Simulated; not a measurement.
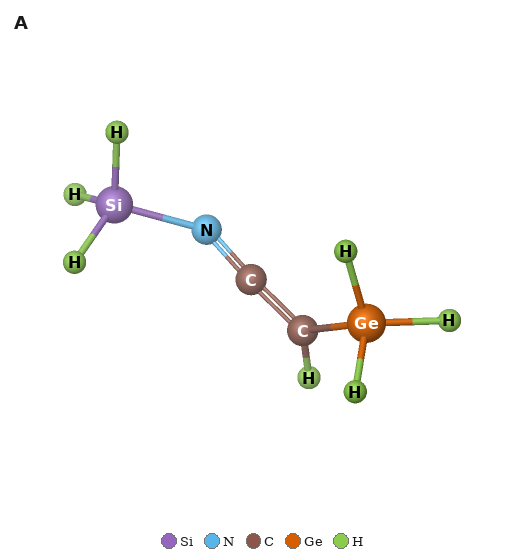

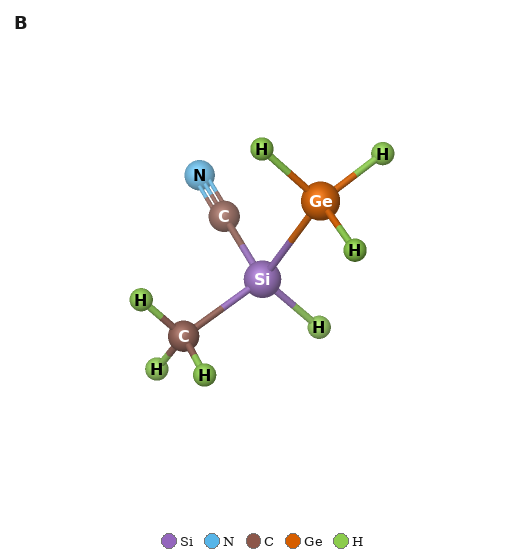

2 stationary structures of one formula. Geometries: PBE-D4/def2-SVP. Electronic energies: PBE-D4/def2-SVP, without zero-point energy. No frequency run is at hand to confirm each as a minimum.

**How are they related?**

They are constitutional isomers of C2H7GeNSi: A `[SiH3]N=C=[CH][GeH3]`, B `C[Si@H]([GeH3])C#N`.

**Which structure is the most stable?**

B is lowest; A lies 88.2 kJ/mol above it.

Timing: of two timed runs behind this (inputs of 12 atoms), the shorter took 11 s of wall time and the longer 50 s, on 4 threads of Arm Neoverse V1. The hosts were shared, and the program was a development build.
